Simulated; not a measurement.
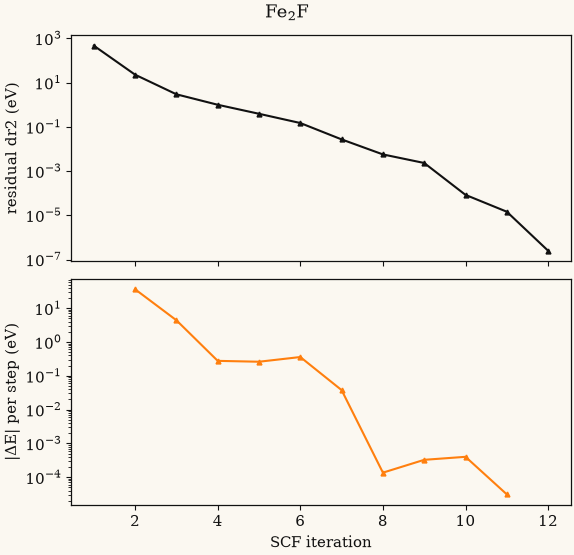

The plot shows the SCF iterations of a calculation: density residual dr2, step-to-step change of the Harris–Foulkes energy. Energy differences below 3 × 10⁻⁶ eV aren't drawn.

Fe₂F (6 atoms in the cell), run with an electronic-structure code.

```
crystal:
  lattice:
    - [4.6318161674, 0.0, 0.0]
    - [0.0, 4.6318161674, 0.0]
    - [0.0, 0.0, 3.7025539006]
  atoms:
    - { symbol: Fe, position: [0.3112964906, 0.3112964906, 0.0], spin: 3.15, spin_axis: [0, 0, 1] }
    - { symbol: Fe, position: [0.1887035094, 0.8112964906, 0.5], spin: 3.15, spin_axis: [0, 0, 1] }
    - { symbol: Fe, position: [0.6887035094, 0.6887035094, 0.0], spin: 3.15, spin_axis: [0, 0, 1] }
    - { symbol: Fe, position: [0.8112964906, 0.1887035094, 0.5], spin: 3.15, spin_axis: [0, 0, 1] }
    - { symbol: F, position: [0.0, 0.0, 0.0] }
    - { symbol: F, position: [0.5, 0.5, 0.5] }
basis:
  ecutwfc: 420
kpoints:
  mp_grid: { grid: [8, 8, 10] }
hamiltonian:
  xc: pbe
  pseudopotentials: { kind: paw_fr }
scf:
  occupations: { method: gaussian, width: 0.1 }
output:
  forces: true
  eigenvalues: true
  stress: true
magnetization:
  noncollinear: true
  spin_orbit: true
```

Command:
```bash
dft run input.yaml --threads 1 --pin off --max-ram 2560MiB --backend cpu --events-out ev --progress --plain --runs-dir out
```

Was self-consistency reached?

Answer. It did not finish: the time limit cut it off after 12 iterations. The residual is still falling at the last step (down to 2.5 × 10⁻⁷). The program keeps the magnetisation out of the quasi-Newton mixer until iteration 4 and then restarts the mixer with it.

Cost: the run behind this (6 atoms in its input) was stopped at its time limit after 6.8 min of wall time on one thread of Intel Xeon Platinum 8259CL (Skylake/Cascade Lake), with a peak memory of 1.3 GiB. The host was shared with other jobs. The program was a development build.
